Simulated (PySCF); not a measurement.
# Atomic calculation for Sn

Sn, configuration 1s2 2s2 2p6 3s2 3p6 3d10 4s2 4p6 4d10 5s1 5p2 5d1, multiplicity 5. Computed at this level: unrestricted PBE0, def2-TZVPPD with ECP28, scalar-relativistic core potential (PySCF).

**Input file**
```python
from pyscf import gto, scf, dft, mp, cc
mol = gto.M(atom="Sn 0 0 0", charge=0, spin=4, symmetry="D2h",
            basis="def2-TZVPPD",
            ecp="def2-TZVPPD")
mf = dft.UKS(mol, xc="PBE0")
mf.irrep_nelec = {'Ag': (5, 3), 'B1g': (1, 1), 'B2g': (1, 1), 'B3g': (1, 1), 'B1u': (1, 1), 'B2u': (2, 1), 'B3u': (2, 1)}
mf.kernel()
```

The script is an equivalent of what the driver set up; the driver started from orbitals of its own, so the log can be shorter than this script's would be, and it computed the properties (radii, ⟨L²⟩, response) afterwards. It held the occupations shell by shell, which the script's counts by irreducible representation don't always enforce.

Hardware: 1 CPU thread, shared host.

**The program's output (extracts)**
```
damping factor = 0
level_shift factor = 0
DIIS = <class 'pyscf.scf.diis.CDIIS'>
diis_start_cycle = 1
diis_space = 10
diis_damp = 0
SCF conv_tol = 1e-09
SCF conv_tol_grad = None
number electrons alpha = 13  beta = 9
XC functionals = PBE0
    C. Adamo and V. Barone.,  J. Chem. Phys. 110, 6158 (1999)
    M. Ernzerhof and G. E. Scuseria.,  J. Chem. Phys. 110, 5029 (1999)
cycle= 1 E= -213.865384035556  delta_E= -0.0203  |g|= 0.0404  |ddm|=  2.1
cycle= 2 E= -213.860080605917  delta_E= 0.0053  |g|= 0.0338  |ddm|= 2.33
cycle= 3 E= -213.849458142472  delta_E= 0.0106  |g|= 0.00502  |ddm|= 1.14
cycle= 4 E= -213.849513615014  delta_E= -5.55e-05  |g|= 0.0031  |ddm|= 0.0262
cycle= 5 E= -213.857651787669  delta_E= -0.00814  |g|= 0.0214  |ddm|= 1.36
cycle= 6 E= -213.849453066519  delta_E= 0.0082  |g|= 0.00225  |ddm|= 1.34
cycle= 7 E= -213.849389704606  delta_E= 6.34e-05  |g|= 0.00102  |ddm|= 0.0553
cycle= 8 E= -213.849373682884  delta_E= 1.6e-05  |g|= 0.000137  |ddm|= 0.0401
cycle= 9 E= -213.849373440788  delta_E= 2.42e-07  |g|= 4.61e-05  |ddm|= 0.00396
cycle= 10 E= -213.849373406528  delta_E= 3.43e-08  |g|= 5.79e-06  |ddm|= 0.00187
cycle= 11 E= -213.849373405972  delta_E= 5.55e-10  |g|= 2.94e-07  |ddm|= 0.000284
converged SCF energy = -213.849373405972  <S^2> = 6.0014804  2S+1 = 5.0005921
```

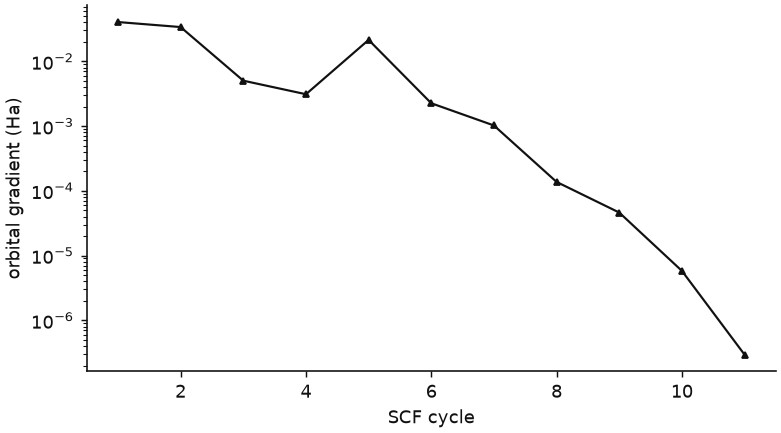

Convergence: orbital gradient against the SCF cycle. The residual comes down, with one marked jump up, by a factor of about 7, at step 5. It goes from 0.040 to 2.9×10⁻⁷ in 11 steps.

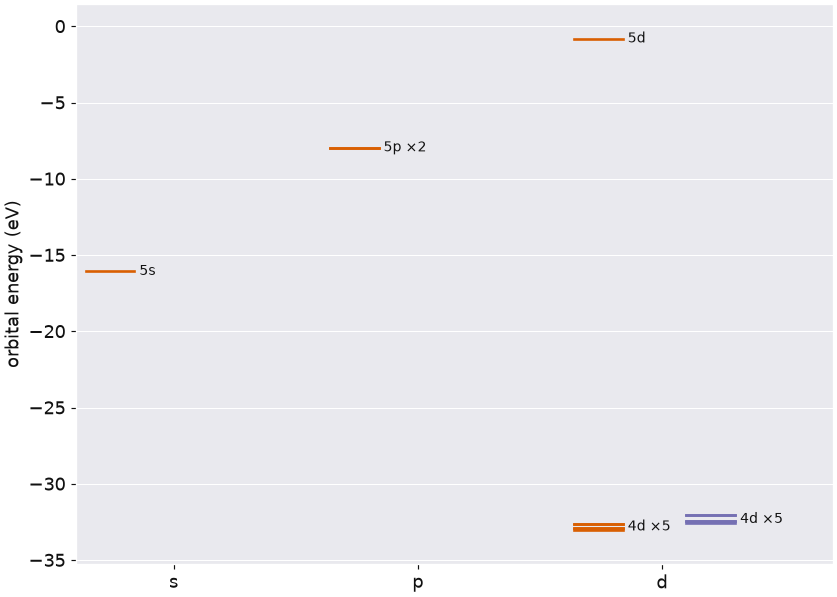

Orbital energies of the mean field, from the top down to −33.0 eV, by angular momentum, α spin at the left of each column and β at the right; ×n counts the orbitals under one label. Empty levels that the record names by l alone aren't drawn. The highest filled orbital is 5d α at −0.810 eV, the lowest empty one s β at −10.8 eV.

**Summary**

| quantity | value |
| --- | --- |
| outcome | converged |
| total energy (valence electrons, under a core potential) | −213.849373 hartree |
| ⟨S²⟩ | 6.001 |
| ⟨L²⟩ | 7.91 |
| SCF iterations | 11 |
| CPU time | 0.98 s (integrals apart) |

**Remarks**

The driver held the occupations shell by shell, and empty p and s levels lie below the filled 5d. The script shown fixes the counts by irreducible representation only, so by itself it can fall to another configuration. This is not the ground configuration of the species. ⟨L²⟩ departs from that of the intended term, so the determinant mixes terms.
